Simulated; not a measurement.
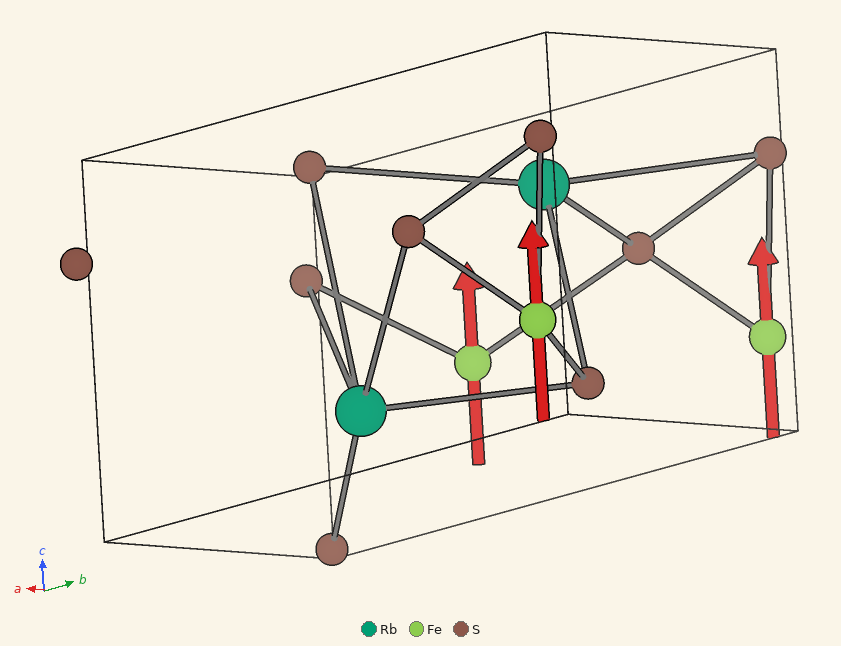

Shown here is a ball-and-stick view of the crystal, taken from a general direction. Lines trace the edges of the simulation cell. Arrows are the site magnetic moments above 0.25 μB (those induced on non-metal atoms are left out); longer means larger, in their computed directions (spin part only); red points roughly along the largest moment (counted as +), blue roughly against it and purple across it.

This is the state reached for RbFeS$_{2}$. Calculation details: DFT, PAW plane waves, r2SCAN, spin-orbit; an energy cutoff of 500 eV, k-points on a 3×3×4 grid, Fermi-Dirac smearing of 0.1 eV, spinor wavefunctions.

Which kind of magnetic order is this?

Ferromagnetic (within this cell). Site moments: 2 Fe +2.9 to +3.0 μB. The net spin moment of the whole cell is 6.1 μB.

The structure is a known structure type with a point defect put in, with the atoms shaken; no relaxation was done. The program was used for an electronic-structure calculation on it.

Cost: the run behind this (8 atoms in its input) took 9.2 min (wall time) on 4 threads (processor not recorded). The program was a development build.
